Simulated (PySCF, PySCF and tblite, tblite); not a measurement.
**C6H11NS: a path driven as rotation about a bond, and NMR exchange**

Aim: the barrier and rate of rotation about a bond in C6H11NS (`CN/C(C)=C/C(C)=S`), and what it does to NMR lines.

Programs: PySCF 2.14.0 with density-fitted response routines of our own, and tblite 0.8.0. All values are computed, except where a source is named. Atoms count from 0 throughout.

## 1. The starting structure

19 atoms, charge 0, multiplicity 1; geometry from: force field or distance geometry start.

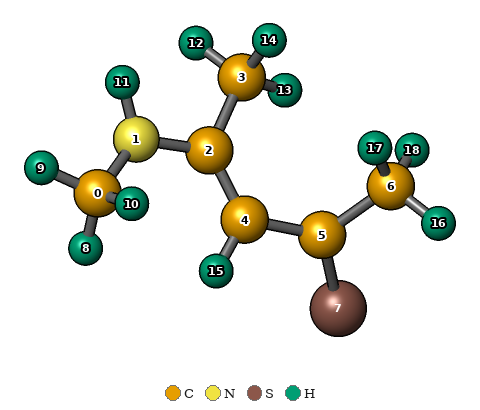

The starting geometry (carbon amber, nitrogen yellow, sulfur brown, hydrogen teal), atoms numbered.

## 2. GFN2-xTB relaxation, start minimum

The job: settings as JSON, then the geometry in Å.

```
{"job": {"xc": "GFN2-xTB", "basis": "xTB", "kind": "relax"}, "charge": 0, "multiplicity": 1}
C     -2.092700    -1.594300    -0.990500
N     -1.795000    -0.261500    -0.505600
C     -0.524500     0.217200    -0.147900
C     -0.565400     1.545200     0.586800
C      0.615000    -0.390400    -0.494100
C      1.984800     0.055600    -0.132500
C      2.301700     0.333300     1.323100
S      3.237400     0.169600    -1.260400
H     -1.577200    -1.797000    -1.930300
H     -3.180500    -1.671000    -1.174200
H     -1.830200    -2.355400    -0.255400
H     -2.564500     0.183600    -0.005300
H     -1.347100     2.192900     0.193000
H      0.376800     2.094200     0.514900
H     -0.792500     1.375500     1.655000
H      0.593600    -1.277900    -1.110600
H      3.172400    -0.250600     1.648000
H      1.462500     0.043200     1.971700
H      2.515600     1.396800     1.476300
```

On the command line:

```bash
$ OMP_NUM_THREADS=1 python ens_run.py task.json out
```

The driver reads the study from task.json and runs its stages one after another.

Standard output:

```text
step      E/eV     max force
  0    -668.84106    1.865
  1    -668.92398    1.150
  2    -668.95531    0.581
  3    -668.98311    0.400
  4    -668.99898    0.410
  5    -669.01153    0.252
  6    -669.02440    0.264
  7    -669.03327    0.193
  8    -669.03915    0.181
  9    -669.04446    0.203
 10    -669.05037    0.171
 11    -669.05626    0.169
 12    -669.06118    0.150
 13    -669.06510    0.163
 14    -669.06909    0.167
 15    -669.07425    0.156
 16    -669.08083    0.195
 17    -669.08768    0.175
 18    -669.09351    0.173
 19    -669.09847    0.168
 20    -669.10341    0.166
 21    -669.10909    0.208
 22    -669.11510    0.193
 23    -669.11997    0.161
 24    -669.12355    0.150
 25    -669.12659    0.118
 26    -669.12943    0.132
 27    -669.13191    0.111
 28    -669.13436    0.137
 29    -669.13737    0.131
 30    -669.14071    0.136
 31    -669.14389    0.133
 32    -669.14659    0.117
 33    -669.14931    0.109
 34    -669.15316    0.217
 35    -669.15764    0.190
 36    -669.16198    0.156
 37    -669.16518    0.115
 38    -669.16840    0.155
 39    -669.17188    0.164
 40    -669.17579    0.135
 41    -669.17818    0.103
 42    -669.18002    0.154
 43    -669.18148    0.107
 44    -669.18340    0.080
 45    -669.18464    0.076
 46    -669.18592    0.082
 47    -669.18714    0.078
 48    -669.18854    0.083
 49    -669.18989    0.082
 50    -669.19121    0.112
 51    -669.19264    0.103
 52    -669.19440    0.113
 53    -669.19659    0.137
 54    -669.19923    0.134
 55    -669.20238    0.192
 56    -669.20630    0.197
 57    -669.21067    0.138
 58    -669.21417    0.109
 59    -669.21595    0.087
 60    -669.21381    0.368
 61    -669.21806    0.107
 62    -669.21895    0.078
 63    -669.22128    0.095
 64    -669.22216    0.102
 65    -669.22303    0.087
 66    -669.22384    0.090
 67    -669.22510    0.076
 68    -669.22642    0.074
 69    -669.22724    0.080
 70    -669.22806    0.065
 71    -669.22882    0.069
 72    -669.22939    0.049
 73    -669.22967    0.042
 74    -669.22986    0.043
 75    -669.23006    0.039
 76    -669.23027    0.040
 77    -669.23044    0.043
 78    -669.23060    0.040
 79    -669.23084    0.037
 80    -669.23115    0.055
 81    -669.23145    0.046
 82    -669.23168    0.036
 83    -669.23189    0.041
 84    -669.23221    0.059
 85    -669.23271    0.090
 86    -669.23333    0.092
 87    -669.23392    0.057
 88    -669.23444    0.049
 89    -669.23496    0.070
 90    -669.23562    0.096
 91    -669.23625    0.096
 92    -669.23670    0.067
 93    -669.23706    0.043
 94    -669.23730    0.034
 95    -669.23746    0.034
 96    -669.23763    0.034
 97    -669.23779    0.025
 98    -669.23799    0.028
 99    -669.23825    0.039
100    -669.23852    0.046
101    -669.23877    0.039
102    -669.23901    0.032
103    -669.23927    0.039
104    -669.23956    0.046
105    -669.23980    0.042
106    -669.24001    0.044
107    -669.24025    0.030
108    -669.24060    0.023
109    -669.24078    0.024
110    -669.24094    0.022
111    -669.24103    0.025
112    -669.24114    0.022
113    -669.24126    0.021
114    -669.24139    0.029
115    -669.24154    0.034
116    -669.24175    0.036
117    -669.24202    0.039
118    -669.24225    0.037
119    -669.24231    0.039
120    -669.24245    0.022
121    -669.24249    0.016
122    -669.24257    0.015
123    -669.24261    0.013
124    -669.24265    0.014
125    -669.24269    0.017
126    -669.24275    0.021
127    -669.24281    0.017
128    -669.24288    0.015
129    -669.24295    0.020
130    -669.24303    0.029
131    -669.24311    0.029
132    -669.24317    0.016
133    -669.24321    0.012
134    -669.24323    0.011
135    -669.24324    0.012
136    -669.24326    0.009
137    -669.24327    0.008
138    -669.24328    0.009
139    -669.24329    0.010
140    -669.24331    0.012
141    -669.24333    0.010
142    -669.24334    0.010
143    -669.24336    0.009
144    -669.24338    0.011
145    -669.24340    0.012
146    -669.24342    0.010
147    -669.24343    0.010
148    -669.24345    0.010
149    -669.24347    0.008
150    -669.24348    0.010
151    -669.24349    0.008
152    -669.24350    0.005
153    -669.24351    0.005
154    -669.24351    0.004
155    -669.24351    0.004
156    -669.24352    0.004
157    -669.24352    0.005
158    -669.24352    0.006
159    -669.24353    0.006
160    -669.24353    0.007
161    -669.24354    0.007
162    -669.24355    0.008
163    -669.24357    0.008
164    -669.24358    0.008
165    -669.24359    0.008
166    -669.24360    0.006
167    -669.24361    0.006
168    -669.24361    0.007
169    -669.24362    0.006
170    -669.24363    0.009
171    -669.24364    0.006
172    -669.24365    0.005
173    -669.24366    0.005
174    -669.24366    0.006
175    -669.24367    0.006
176    -669.24367    0.005
177    -669.24368    0.005
178    -669.24368    0.005
179    -669.24368    0.007
180    -669.24369    0.008
181    -669.24370    0.007
182    -669.24371    0.006
183    -669.24372    0.006
184    -669.24373    0.007
185    -669.24373    0.005
186    -669.24374    0.004
187    -669.24374    0.004
188    -669.24374    0.004
189    -669.24375    0.005
190    -669.24375    0.005
191    -669.24376    0.005
192    -669.24376    0.005
193    -669.24377    0.005
194    -669.24377    0.004
195    -669.24378    0.004
196    -669.24378    0.003
197    -669.24378    0.003
198    -669.24378    0.003
```

The energy fell by 0.403 eV, and the atoms moved 0.71 Å (root mean square).

## 3. Relaxed scan, rotation

The job: settings as JSON, then the geometry in Å.

```
{"job": {"xc": "GFN2-xTB", "basis": "xTB", "coordinate": [["t", [2, 4, 5, 6], 0.25], ["t", [2, 4, 5, 7], 0.25], ["t", [15, 4, 5, 6], 0.25], ["t", [15, 4, 5, 7], 0.25]], "kind": "drive"}, "charge": 0, "multiplicity": 1}
C     -1.996518    -1.375495    -1.322704
N     -1.778183    -0.246581    -0.456011
C     -0.580582     0.133066     0.054449
C     -0.644433     1.347788     0.928529
C      0.554687    -0.571810    -0.238440
C      1.896467    -0.381958     0.162198
C      2.359773     0.720180     1.060918
S      3.031841    -1.450984    -0.400293
H     -1.424172    -1.275527    -2.248634
H     -3.053488    -1.429934    -1.570517
H     -1.702682    -2.308042    -0.833840
H     -2.584139     0.303949    -0.212421
H     -1.665070     1.720351     0.998597
H     -0.019119     2.142737     0.529126
H     -0.296905     1.117937     1.932956
H      0.437918    -1.427915    -0.887144
H      3.433879     0.632896     1.206983
H      1.872806     0.663057     2.033423
H      2.148115     1.695535     0.624947
```

Standard output:

```text
point  coordinate     E/eV
  0    -75.300     -669.22330
  1    -60.500     -669.17065
  2    -45.800     -669.08222
  3    -30.900     -668.96806
  4    -15.600     -668.86183
  5      0.100     -668.81156
  6     15.900     -668.86846
  7     31.300     -669.00152
  8     46.200     -669.13886
  9     61.000     -669.26751
 10     75.400     -669.33901
 11     90.100     -669.37290
```

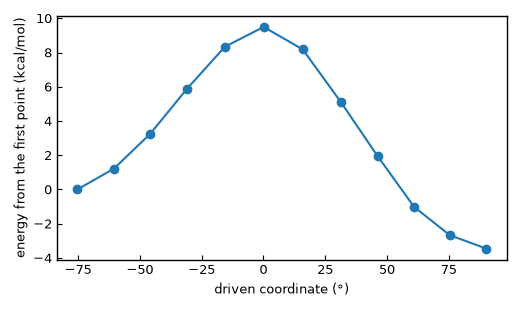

Energy along the scan.

## 4. Nudged elastic band, leg 1

The job, as its differences from that of step 3:

```diff
@@ -1,2 +1,2 @@
-{"job": {"xc": "GFN2-xTB", "basis": "xTB", "coordinate": [["t", [2, 4, 5, 6], 0.25], ["t", [2, 4, 5, 7], 0.25], ["t", [15, 4, 5, 6], 0.25], ["t", [15, 4, 5, 7], 0.25]], "kind": "drive"}, "charge": 0, "multiplicity": 1}
+{"job": {"xc": "GFN2-xTB", "basis": "xTB", "kind": "neb"}, "charge": 0, "multiplicity": 1}
 C     -1.996518    -1.375495    -1.322704
```

Standard output:

```text
image   E - E0 / eV
  0       0.0000
  1       0.0773
  2       0.4045
  3       0.2582
  4       0.0108
  5      -0.1131
  6      -0.1477
```

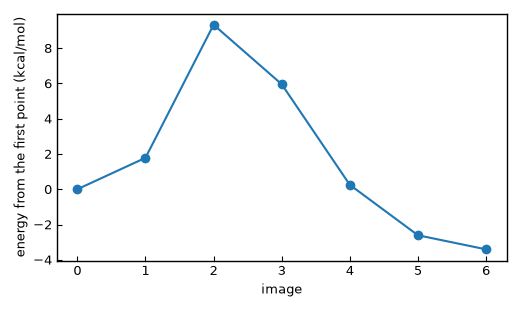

Energy along the band.

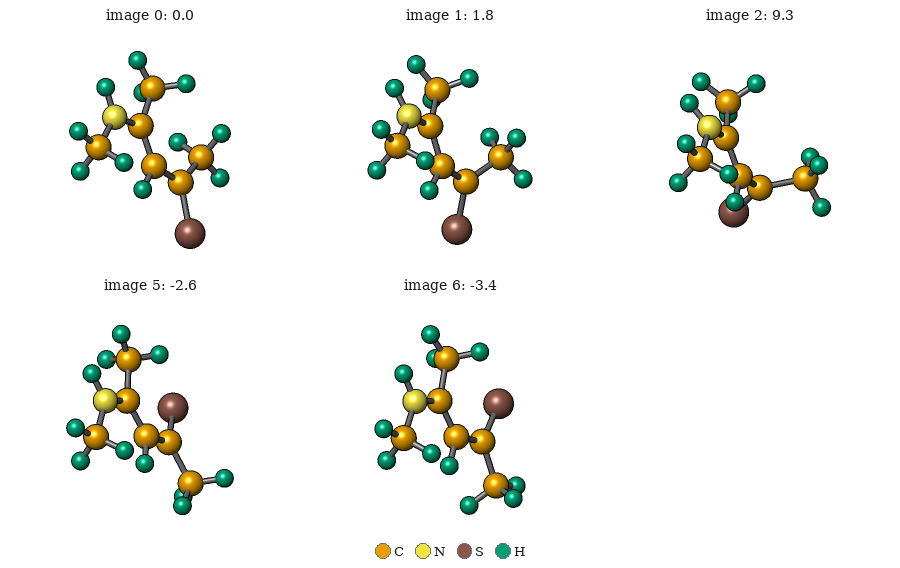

Images along the band, with energies in kcal/mol.

## 5. Saddle search, leg 1

The job: settings as JSON, then the geometry in Å.

```
{"job": {"xc": "GFN2-xTB", "basis": "xTB", "kind": "saddle"}, "charge": 0, "multiplicity": 1}
C     -1.996594    -1.593265    -1.005693
N     -1.850011    -0.317404    -0.350412
C     -0.610044     0.250607    -0.148996
C     -0.646431     1.662870     0.361080
C      0.544672    -0.394870    -0.366941
C      1.873090     0.142768    -0.086444
C      2.390336     0.076729     1.315659
S      2.806025     0.740387    -1.285826
H     -1.548247    -1.608325    -2.007278
H     -3.055957    -1.824309    -1.092962
H     -1.522517    -2.368253    -0.401647
H     -2.584656     0.344551    -0.551697
H     -1.483097     2.205886    -0.076513
H      0.272948     2.180292     0.100279
H     -0.761688     1.680433     1.443873
H      0.552772    -1.366825    -0.837831
H      3.349002    -0.442665     1.316040
H      1.696425    -0.445923     1.969751
H      2.573972     1.077313     1.705556
```

Standard output:

```text
step      E/eV     max force
  0    -668.83927   0.0634
  1    -668.82734   0.1053
  2    -668.81728   0.1904
  3    -668.82534   0.0696
  4    -668.82212   0.0729
  5    -668.82102   0.0866
  6    -668.82189   0.0641
  7    -668.82339   0.1660
  8    -668.82294   0.0318
  9    -668.82441   0.0519
 10    -668.82597   0.0853
 11    -668.82781   0.0648
 12    -668.83013   0.1225
 13    -668.82902   0.0326
 14    -668.83052   0.0413
 15    -668.83199   0.0466
 16    -668.83372   0.0303
 17    -668.83591   0.0646
 18    -668.83467   0.0206
 19    -668.83594   0.0258
 20    -668.83722   0.0378
 21    -668.83850   0.0263
 22    -668.84024   0.0456
 23    -668.84195   0.0651
 24    -668.84365   0.0617
 25    -668.84568   0.1188
 26    -668.84473   0.0289
 27    -668.84591   0.0383
 28    -668.84718   0.0468
 29    -668.84835   0.0433
 30    -668.84977   0.0563
 31    -668.85135   0.0443
 32    -668.85288   0.0924
 33    -668.85209   0.0249
 34    -668.85296   0.0325
 35    -668.85372   0.0419
 36    -668.85463   0.0242
 37    -668.85541   0.0561
 38    -668.85499   0.0155
 39    -668.85541   0.0205
 40    -668.85578   0.0258
 41    -668.85622   0.0110
 42    -668.85651   0.0347
 43    -668.85636   0.0070
 44    -668.85652   0.0122
 45    -668.85666   0.0139
 46    -668.85676   0.0052
 47    -668.85679   0.0088
 48    -668.85679   0.0010
lowest wavenumbers (cm-1): -129.5 73.1 92.5 117.3 135.4 147.9
```

Point group C1; 1 imaginary mode, 130i cm⁻¹, carried by C6, C3, S7, H15. Steps downhill from it reached both ends.

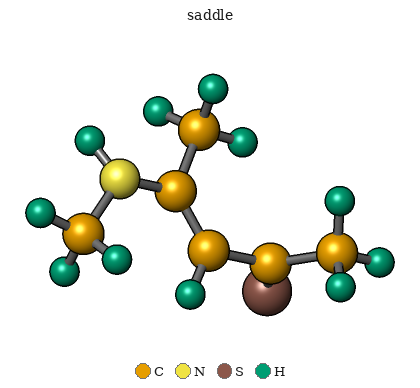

The saddle point.

## 6. Shieldings, start: BHandHLYP/pcSseg-1

The job: settings as JSON, then the geometry in Å.

```
{"job": {"kind": "nmr", "xc": "BHandHLYP", "basis": "pcSseg-1", "pop": false}, "charge": 0, "multiplicity": 1}
C     -1.996518    -1.375495    -1.322704
N     -1.778183    -0.246581    -0.456011
C     -0.580582     0.133066     0.054449
C     -0.644433     1.347788     0.928529
C      0.554687    -0.571810    -0.238440
C      1.896467    -0.381958     0.162198
C      2.359773     0.720180     1.060918
S      3.031841    -1.450984    -0.400293
H     -1.424172    -1.275527    -2.248634
H     -3.053488    -1.429934    -1.570517
H     -1.702682    -2.308042    -0.833840
H     -2.584139     0.303949    -0.212421
H     -1.665070     1.720351     0.998597
H     -0.019119     2.142737     0.529126
H     -0.296905     1.117937     1.932956
H      0.437918    -1.427915    -0.887144
H      3.433879     0.632896     1.206983
H      1.872806     0.663057     2.033423
H      2.148115     1.695535     0.624947
```

Standard output:

```text
coarse grid: 16024 points
cycle   1  E = -687.7946088935  dE =  1.340e+00  |g| = 4.864e-01  |ddm| = 3.999e+00
cycle   2  E = -687.7652655904  dE =  2.934e-02  |g| = 6.375e-01  |ddm| = 1.725e+00
cycle   3  E = -687.8848428055  dE = -1.196e-01  |g| = 9.683e-02  |ddm| = 1.064e+00
cycle   4  E = -687.8872816955  dE = -2.439e-03  |g| = 3.964e-02  |ddm| = 1.419e-01
cycle   5  E = -687.8877319779  dE = -4.503e-04  |g| = 9.478e-03  |ddm| = 7.086e-02
cycle   6  E = -687.8877577887  dE = -2.581e-05  |g| = 5.457e-03  |ddm| = 1.861e-02
cycle   7  E = -687.8877672428  dE = -9.454e-06  |g| = 1.751e-03  |ddm| = 8.985e-03
final grid: 149080 points
cycle   8  E = -687.9299349391  dE = -3.011e-05  |g| = 4.491e-03  |ddm| = 3.132e-02
cycle   9  E = -687.9299345665  dE =  3.726e-07  |g| = 4.775e-03  |ddm| = 8.776e-03
cycle  10  E = -687.9299401792  dE = -5.613e-06  |g| = 6.904e-04  |ddm| = 5.330e-03
cycle  11  E = -687.9299403033  dE = -1.241e-07  |g| = 1.997e-04  |ddm| = 9.446e-04
cycle  12  E = -687.9299403153  dE = -1.203e-08  |g| = 4.808e-05  |ddm| = 3.413e-04
cycle  13  E = -687.9299403161  dE = -7.499e-10  |g| = 2.035e-05  |ddm| = 9.586e-05
converged SCF energy = -687.9299403161

GIAO shielding tensors (ppm)
atom      isotropic    diamagn.    paramagn.     s11        s22        s33       span
  0 C      154.894     242.937     -88.044    132.902    149.323    182.456     49.554
  1 N      165.816     328.693    -162.876    121.839    155.803    219.806     97.967
  2 C       29.491     257.331    -227.840    -57.245      5.546    140.172    197.417
  3 C      161.573     249.352     -87.779    145.978    157.978    180.762     34.784
  4 C       69.439     257.192    -187.753     -8.007     83.382    132.943    140.951
  5 C      -62.701     255.744    -318.444   -236.013   -105.159    153.070    389.083
  6 C      148.270     247.741     -99.471    128.159    141.269    175.383     47.224
  7 S     -273.831    1056.745   -1330.576   -980.067   -233.693    392.267   1372.334
  8 H       28.907      29.483      -0.577     25.139     26.514     35.067      9.928
  9 H       29.142      27.428       1.715     24.478     27.525     35.424     10.946
 10 H       28.908      29.350      -0.442     25.141     26.509     35.076      9.935
 11 H       28.610      35.939      -7.330     19.818     30.702     35.309     15.491
 12 H       30.724      31.329      -0.605     26.055     30.788     35.329      9.275
 13 H       29.122      31.121      -1.999     24.822     28.458     34.087      9.265
 14 H       29.124      30.983      -1.859     24.832     28.449     34.093      9.261
 15 H       25.202      35.812     -10.610     20.187     22.595     32.824     12.638
 16 H       28.518      28.811      -0.292     23.901     29.358     32.297      8.396
 17 H       29.282      30.408      -1.126     25.115     30.206     32.524      7.409
 18 H       29.280      30.509      -1.229     25.108     30.215     32.516      7.408
```

Wall time 31 s (1 thread of Arm Neoverse V1, shared host); peak memory 0.89 GiB.

Key values: HOMO -6.44 eV, LUMO -0.47 eV; dipole 7.43 D.

## 7. Shieldings, saddle of leg 1: BHandHLYP/pcSseg-1

The job: settings as JSON, then the geometry in Å.

```
{"job": {"kind": "nmr", "xc": "BHandHLYP", "basis": "pcSseg-1", "pop": false}, "charge": 0, "multiplicity": 1}
C     -2.046374    -1.561222    -0.915222
N     -1.860177    -0.265296    -0.310716
C     -0.600078     0.284734    -0.169439
C     -0.615440     1.729286     0.239455
C      0.535616    -0.407679    -0.311140
C      1.879566     0.132951    -0.084293
C      2.452690    -0.029353     1.283220
S      2.734802     0.828802    -1.283761
H     -1.629907    -1.621350    -1.928830
H     -3.111454    -1.778599    -0.958651
H     -1.565945    -2.320918    -0.297216
H     -2.572109     0.409852    -0.547734
H     -1.148997     2.325805    -0.500393
H      0.395458     2.115989     0.324789
H     -1.122973     1.844630     1.196694
H      0.524610    -1.440266    -0.629671
H      3.436200     0.428590     1.352969
H      2.531843    -1.091215     1.520326
H      1.782669     0.415260     2.019614
```

Standard output:

```text
coarse grid: 16024 points
cycle   1  E = -687.8070819779  dE =  1.276e+00  |g| = 4.556e-01  |ddm| = 3.933e+00
cycle   2  E = -687.8122695791  dE = -5.188e-03  |g| = 5.011e-01  |ddm| = 1.060e+00
cycle   3  E = -687.8712158700  dE = -5.895e-02  |g| = 1.100e-01  |ddm| = 6.497e-01
cycle   4  E = -687.8738966767  dE = -2.681e-03  |g| = 5.191e-02  |ddm| = 1.678e-01
cycle   5  E = -687.8745791695  dE = -6.825e-04  |g| = 1.293e-02  |ddm| = 7.177e-02
cycle   6  E = -687.8746186035  dE = -3.943e-05  |g| = 2.843e-03  |ddm| = 1.411e-02
cycle   7  E = -687.8746210258  dE = -2.422e-06  |g| = 9.745e-04  |ddm| = 4.535e-03
final grid: 149080 points
cycle   8  E = -687.9164034168  dE = -2.437e-05  |g| = 3.855e-03  |ddm| = 2.250e-02
cycle   9  E = -687.9164036405  dE = -2.237e-07  |g| = 3.804e-03  |ddm| = 7.284e-03
cycle  10  E = -687.9164071791  dE = -3.539e-06  |g| = 7.182e-04  |ddm| = 4.529e-03
cycle  11  E = -687.9164073091  dE = -1.300e-07  |g| = 2.576e-04  |ddm| = 9.942e-04
cycle  12  E = -687.9164073245  dE = -1.540e-08  |g| = 9.645e-05  |ddm| = 3.689e-04
cycle  13  E = -687.9164073268  dE = -2.272e-09  |g| = 2.502e-05  |ddm| = 1.074e-04
cycle  14  E = -687.9164073270  dE = -2.278e-10  |g| = 8.135e-06  |ddm| = 5.444e-05
converged SCF energy = -687.9164073270

GIAO shielding tensors (ppm)
atom      isotropic    diamagn.    paramagn.     s11        s22        s33       span
  0 C      154.648     243.662     -89.014    130.765    150.964    182.214     51.449
  1 N      190.058     326.075    -136.017    150.274    178.987    240.913     90.639
  2 C       37.806     256.270    -218.464    -66.000     35.406    144.012    210.012
  3 C      167.765     247.451     -79.687    155.220    161.163    186.910     31.690
  4 C       75.107     260.343    -185.236      4.795     93.221    127.304    122.509
  5 C     -107.183     257.338    -364.521   -305.511   -161.132    145.094    450.605
  6 C      137.819     246.471    -108.652    114.020    119.151    180.287     66.267
  7 S     -586.339    1057.140   -1643.479  -1781.256   -515.929    538.168   2319.424
  8 H       29.348      29.627      -0.279     25.105     27.189     35.750     10.645
  9 H       29.116      27.714       1.402     24.607     27.191     35.549     10.942
 10 H       29.145      30.475      -1.330     25.370     27.041     35.024      9.655
 11 H       29.705      34.782      -5.077     20.996     31.050     37.069     16.072
 12 H       30.564      30.135       0.429     26.671     28.489     36.531      9.860
 13 H       29.764      31.488      -1.724     24.530     30.547     34.215      9.686
 14 H       30.178      30.199      -0.021     26.824     27.572     36.138      9.313
 15 H       26.894      35.521      -8.627     25.113     25.558     30.010      4.896
 16 H       28.480      29.080      -0.600     24.942     28.458     32.042      7.100
 17 H       28.843      28.842       0.001     25.870     28.350     32.309      6.439
 18 H       28.975      30.172      -1.197     26.101     29.719     31.105      5.004
```

Wall time 44 s (1 thread of Arm Neoverse V1, shared host); peak memory 0.89 GiB.

This run: HOMO -6.68 eV, LUMO -0.65 eV; dipole 3.57 D.

The fields below are evaluated on a grid from the run's orbitals.

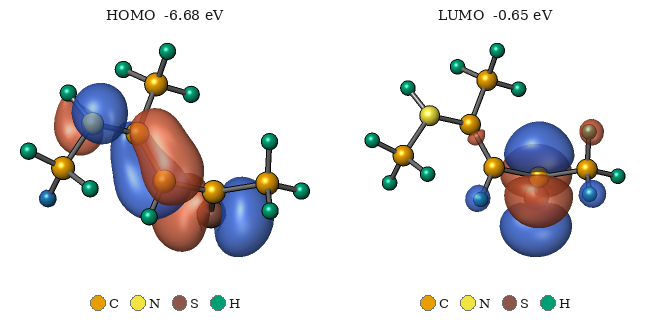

Frontier orbitals at BHandHLYP/pcSseg-1; each surface holds 70 % of the orbital's density, blue and red mark the sign.

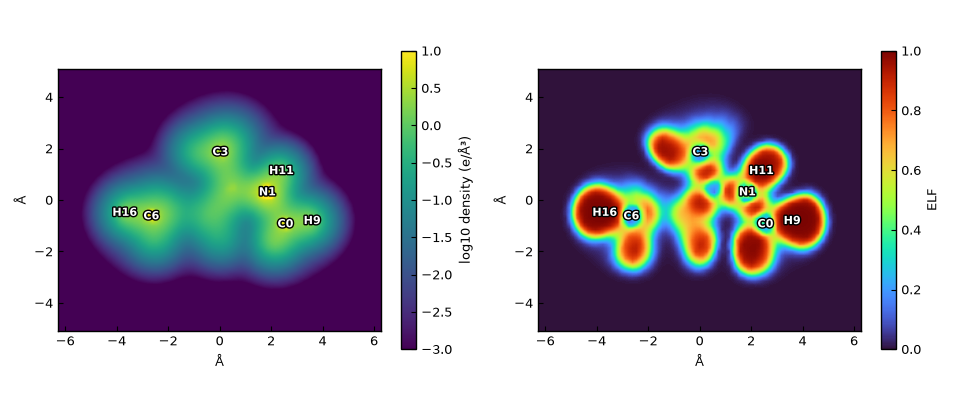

Density (left) and ELF (right) in a plane through or near 7 of the atoms.

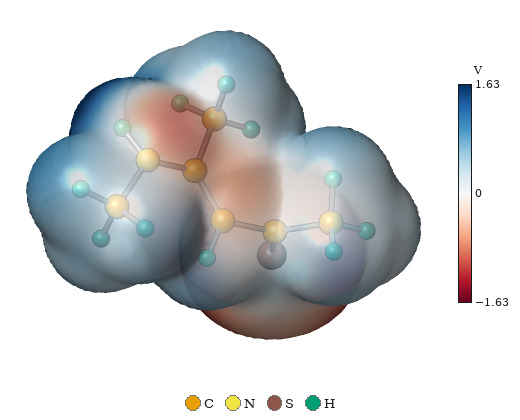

The potential that a unit positive charge feels on the 0.002 e/bohr³ surface, from -1.47 V near S7 to 1.63 V near H11.

[end of part 1 of 2]
